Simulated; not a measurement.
**CH7FSi2 (charge +1): geometry relaxation (part 1 of 2)**

- system: CH7FSi2, charge +1, multiplicity 2
- method: B3LYP/def2-SVP, UKS

The geometry comes from this level: PBE0-D4/def2-TZVP. Figures and captions count atoms from 1; the log counts them from 0 in places.

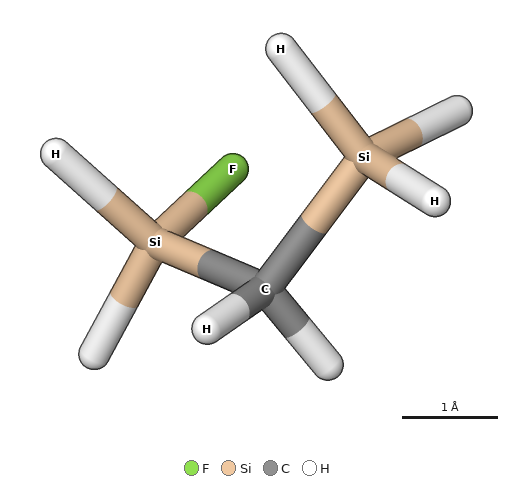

Fig. 1: The starting structure (stick view, seen at a tilt). Bond lengths as drawn: C–H 1.10 Å, C–Si 1.85 to 1.88 Å, F–Si 1.60 Å and H–Si 1.48 to 1.49 Å.

### The input
```yaml
crystal:
  periodic: [false, false, false]
  atoms:
    - {symbol: F, position_ang: [-1.629100, 1.667400, 0.202000]}
    - {symbol: Si, position_ang: [-0.069200, 1.498400, 0.534400]}
    - {symbol: C, position_ang: [0.349200, -0.305900, 0.605500]}
    - {symbol: Si, position_ang: [-0.157200, -1.306900, -0.899700]}
    - {symbol: H, position_ang: [0.694000, 2.172900, -0.545000]}
    - {symbol: H, position_ang: [0.175700, 2.177500, 1.831400]}
    - {symbol: H, position_ang: [1.437100, -0.385200, 0.722600]}
    - {symbol: H, position_ang: [-0.101300, -0.751100, 1.498900]}
    - {symbol: H, position_ang: [-1.636400, -1.388400, -0.995700]}
    - {symbol: H, position_ang: [0.369900, -0.665700, -2.134100]}
    - {symbol: H, position_ang: [0.392600, -2.686000, -0.812200]}
basis:
  gaussian:
    orbitals: def2-SVP
total_charge: 1
magnetization:
  spin_polarized: true
  initial_magnetization: 1
hamiltonian:
  xc: {name: B3LYP}
relax: {}
```

Machine: 1 thread of Arm Neoverse V2, 24 GiB of memory available, shared host.

Launch command:
```bash
dft run run.yaml --threads 1 --pin off --max-ram 3480MiB --events-out events.jsonl --progress --plain --runs-dir runs
```

### Log
```
The last accepted step is kept in runs//last_step.txt (removed where the run ends without a failure and the disk answers)
Functional definition: B3LYP
  name "B3LYP"
  parameter a0 = 0.2
  parameter ax = 0.72
  parameter ac = 0.81
  exchange = (1 - a0 - ax)*slater_x + ax*b88_x + a0*exact_x
  correlation = (1 - ac)*vwn_rpa_c + ac*lyp_c
1025 factors; integrals over basis functions are off by at most 4.8e-4 eV
mean field evaluation 1: about -19593.2214 eV, gradient 5.7e1 eV
mean field evaluation 2: about -19559.3218 eV, gradient 1.0e2 eV
mean field evaluation 4: about -19606.4291 eV, gradient 1.0e1 eV
mean field evaluation 8: about -19607.2829 eV, gradient 4.4e-1 eV
mean field evaluation 16: about -19607.2923 eV, gradient 9.0e-3 eV
mean field evaluation 32: about -19607.2923 eV, gradient 2.5e-5 eV
mean field evaluation 64: about -19607.0239 eV, gradient 1.6e0 eV
mean field -19607.29230436 eV, -720.5547018851 hartree, gradient 1.0e-6 eV, S^2 0.757609; 8 other end points of the search recorded, 0 dependent functions left out
the calculation of the forces begins
reference -19607.29255584 eV, -720.5547111269 hartree; 25, 24 occupied and 74, 75 virtual orbitals, 1025 factors
relax step   1: F+E_penalty+E_count = -19607.29230436 eV  Δ(F+E_penalty+E_count) = +0.000e0 eV  max|allowed force component| = 2.298e0 eV/Å  Δτ_max = 0.0000 Å  (179 SCF iters, accepted)
these checks for a lower state are left out or cut short: starts, cluster_reference, orbital_swaps, neighbouring_geometries, increment
1025 factors; integrals over basis functions are off by at most 5.6e-4 eV
mean field -19607.92970673 eV, -720.5781259902 hartree, gradient 2.6e-5 eV, S^2 0.756692; 0 other end points of the search recorded, 0 dependent functions left out
the calculation of the forces begins
reference -19607.92995587 eV, -720.5781351459 hartree; 25, 24 occupied and 74, 75 virtual orbitals, 1025 factors
relax step   2: F+E_penalty+E_count = -19607.92970673 eV  Δ(F+E_penalty+E_count) = -6.374e-1 eV  max|allowed force component| = 1.284e0 eV/Å  Δτ_max = 0.1948 Å  (34 SCF iters, accepted)
these checks for a lower state are left out or cut short: starts, cluster_reference, orbital_swaps, neighbouring_geometries, increment
1025 factors; integrals over basis functions are off by at most 7.0e-4 eV
mean field -19608.03183522 eV, -720.5818791431 hartree, gradient 8.9e-6 eV, S^2 0.755330; 0 other end points of the search recorded, 0 dependent functions left out
the calculation of the forces begins
reference -19608.03208417 eV, -720.5818882916 hartree; 25, 24 occupied and 74, 75 virtual orbitals, 1025 factors
relax step   3: F+E_penalty+E_count = -19608.03183522 eV  Δ(F+E_penalty+E_count) = -1.021e-1 eV  max|allowed force component| = 7.225e-1 eV/Å  Δτ_max = 0.1874 Å  (33 SCF iters, accepted)
these checks for a lower state are left out or cut short: starts, cluster_reference, orbital_swaps, neighbouring_geometries, increment
1025 factors; integrals over basis functions are off by at most 6.4e-4 eV
mean field -19608.07207797 eV, -720.5833580368 hartree, gradient 1.0e-5 eV, S^2 0.754873; 0 other end points of the search recorded, 0 dependent functions left out
the calculation of the forces begins
reference -19608.07232594 eV, -720.5833671494 hartree; 25, 24 occupied and 74, 75 virtual orbitals, 1025 factors
relax step   4: F+E_penalty+E_count = -19608.07207797 eV  Δ(F+E_penalty+E_count) = -4.024e-2 eV  max|allowed force component| = 3.705e-1 eV/Å  Δτ_max = 0.1999 Å  (31 SCF iters, accepted)
these checks for a lower state are left out or cut short: starts, cluster_reference, orbital_swaps, neighbouring_geometries, increment
1025 factors; integrals over basis functions are off by at most 6.5e-4 eV
mean field -19608.08080969 eV, -720.5836789214 hartree, gradient 1.0e-5 eV, S^2 0.754914; 0 other end points of the search recorded, 0 dependent functions left out
the calculation of the forces begins
reference -19608.08105774 eV, -720.5836880372 hartree; 25, 24 occupied and 74, 75 virtual orbitals, 1025 factors
relax step   5: F+E_penalty+E_count = -19608.08080969 eV  Δ(F+E_penalty+E_count) = -8.732e-3 eV  max|allowed force component| = 2.601e-1 eV/Å  Δτ_max = 0.1033 Å  (30 SCF iters, accepted)
these checks for a lower state are left out or cut short: starts, cluster_reference, orbital_swaps, neighbouring_geometries, increment
1025 factors; integrals over basis functions are off by at most 6.4e-4 eV
mean field evaluation 96: about -19608.0843 eV, gradient 1.6e-2 eV
mean field -19608.08701792 eV, -720.5839070697 hartree, gradient 3.0e-5 eV, S^2 0.754820; 0 other end points of the search recorded, 0 dependent functions left out
the calculation of the forces begins
reference -19608.08726563 eV, -720.5839161730 hartree; 25, 24 occupied and 74, 75 virtual orbitals, 1025 factors
relax step   6: F+E_penalty+E_count = -19608.08701792 eV  Δ(F+E_penalty+E_count) = -6.208e-3 eV  max|allowed force component| = 7.155e-2 eV/Å  Δτ_max = 0.0371 Å  (28 SCF iters, accepted)
these checks for a lower state are left out or cut short: starts, cluster_reference, orbital_swaps, neighbouring_geometries, increment
1025 factors; integrals over basis functions are off by at most 6.4e-4 eV
mean field -19608.08777061 eV, -720.5839347307 hartree, gradient 8.2e-6 eV, S^2 0.754835; 0 other end points of the search recorded, 0 dependent functions left out
the calculation of the forces begins
reference -19608.08801813 eV, -720.5839438268 hartree; 25, 24 occupied and 74, 75 virtual orbitals, 1025 factors
relax step   7: F+E_penalty+E_count = -19608.08777061 eV  Δ(F+E_penalty+E_count) = -7.527e-4 eV  max|allowed force component| = 3.254e-2 eV/Å  Δτ_max = 0.0124 Å  (27 SCF iters, accepted)
these checks for a lower state are left out or cut short: starts, cluster_reference, orbital_swaps, neighbouring_geometries, increment
1025 factors; integrals over basis functions are off by at most 6.5e-4 eV
mean field -19608.08800600 eV, -720.5839433809 hartree, gradient 2.7e-5 eV, S^2 0.754828; 0 other end points of the search recorded, 0 dependent functions left out
the calculation of the forces begins
reference -19608.08825316 eV, -720.5839524639 hartree; 25, 24 occupied and 74, 75 virtual orbitals, 1025 factors
relax step   8: F+E_penalty+E_count = -19608.08800600 eV  Δ(F+E_penalty+E_count) = -2.354e-4 eV  max|allowed force component| = 3.727e-2 eV/Å  Δτ_max = 0.0249 Å  (28 SCF iters, accepted)
these checks for a lower state are left out or cut short: starts, cluster_reference, orbital_swaps, neighbouring_geometries, increment
1025 factors; integrals over basis functions are off by at most 6.5e-4 eV
mean field -19608.08821130 eV, -720.5839509258 hartree, gradient 1.2e-5 eV, S^2 0.754825; 0 other end points of the search recorded, 0 dependent functions left out
the calculation of the forces begins
reference -19608.08845828 eV, -720.5839600022 hartree; 25, 24 occupied and 74, 75 virtual orbitals, 1025 factors
relax step   9: F+E_penalty+E_count = -19608.08821130 eV  Δ(F+E_penalty+E_count) = -2.053e-4 eV  max|allowed force component| = 1.135e-2 eV/Å  Δτ_max = 0.0174 Å  (26 SCF iters, accepted)
these checks for a lower state are left out or cut short: starts, cluster_reference, orbital_swaps, neighbouring_geometries, increment
1025 factors; integrals over basis functions are off by at most 6.5e-4 eV
mean field -19608.08824876 eV, -720.5839523022 hartree, gradient 8.4e-5 eV, S^2 0.754831; 0 other end points of the search recorded, 0 dependent functions left out
the calculation of the forces begins
reference -19608.08849573 eV, -720.5839613784 hartree; 25, 24 occupied and 74, 75 virtual orbitals, 1025 factors
relax step  10: F+E_penalty+E_count = -19608.08824876 eV  Δ(F+E_penalty+E_count) = -3.745e-5 eV  max|allowed force component| = 7.156e-3 eV/Å  Δτ_max = 0.0032 Å  (22 SCF iters, accepted)
1025 factors; integrals over basis functions are off by at most 6.5e-4 eV
mean field evaluation 128: about -19608.0827 eV, gradient 4.1e-1 eV
```

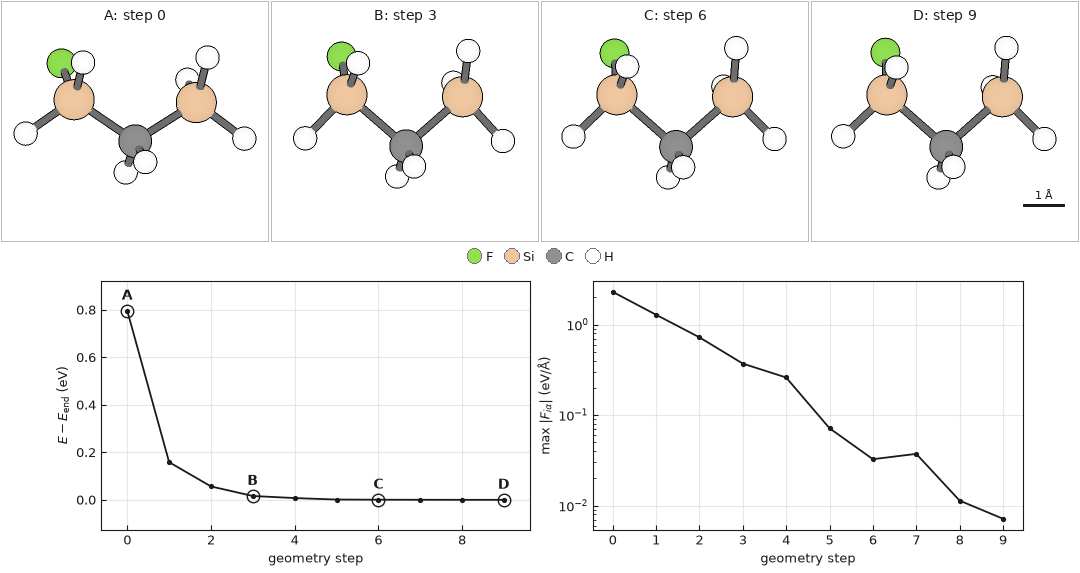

Fig. 2: Frames of the relaxation (ball-and-stick view, seen at a tilt) above the curves, on which the letters mark them (the first geometry is step 0 here and step 1 in the log).

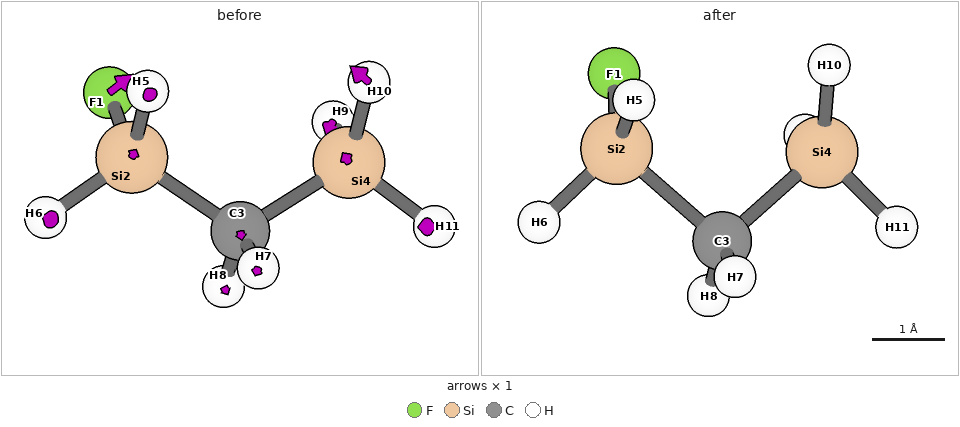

Fig. 3: Before (left) and after (right) the relaxation, at one scale (ball-and-stick view, seen at a tilt). The pink arrows give the displacements, at true length. Over 9 geometry steps the energy falls by 0.796 eV. Largest force component: 2.3 eV/Å at the start, 0.0072 eV/Å at the end. F1 moves most after the best rigid fit: 0.46 Å. By element the largest moves are F 0.46 Å, H 0.41 Å, Si 0.20 Å, C 0.15 Å. Distances before and after: Si2–C3 1.854 → 1.987 Å, C3–Si4 1.877 → 1.986 Å, Si4–H11 1.487 → 1.509 Å, Si2–H5 1.484 → 1.471 Å. Among the angles that change: C3–Si4–H11 110.3° → 88.6°, C3–Si2–H6 112.0° → 94.4°, Si2–C3–Si4 115.3° → 100.1°. (Atoms are counted from 1 in the order of the input.)

```
mean field -19608.08824876 eV, -720.5839523022 hartree, gradient 8.4e-5 eV, S^2 0.754831; 1 other end points of the search recorded, 0 dependent functions left out
the calculation of the forces begins
reference -19608.08849573 eV, -720.5839613784 hartree; 25, 24 occupied and 74, 75 virtual orbitals, 1025 factors
Total energy: -19608.08849573 eV, -720.5839613784 hartree
Atom 0 at    -1.517647     1.565412    -0.228764 Å, force     0.002596    -0.001220    -0.000675 eV/Å
Atom 1 at    -0.032030     1.524821     0.384917 Å, force    -0.002565     0.006251     0.002111 eV/Å
Atom 2 at     0.427919    -0.381912     0.701418 Å, force    -0.005864    -0.007156    -0.006748 eV/Å
Atom 3 at    -0.319600    -1.200201    -0.947071 Å, force    -0.001661     0.003754    -0.000434 eV/Å
Atom 4 at     0.949742     2.127863    -0.529129 Å, force    -0.000568    -0.001307     0.000222 eV/Å
Atom 5 at    -0.013388     1.889504     1.833362 Å, force     0.000298    -0.001051    -0.000646 eV/Å
```

Time and hardware: the run behind this (11 atoms in its input) took 70 s (wall time) on one thread of Arm Neoverse V2. The machine was shared, so the time is rough. The program was a development build.
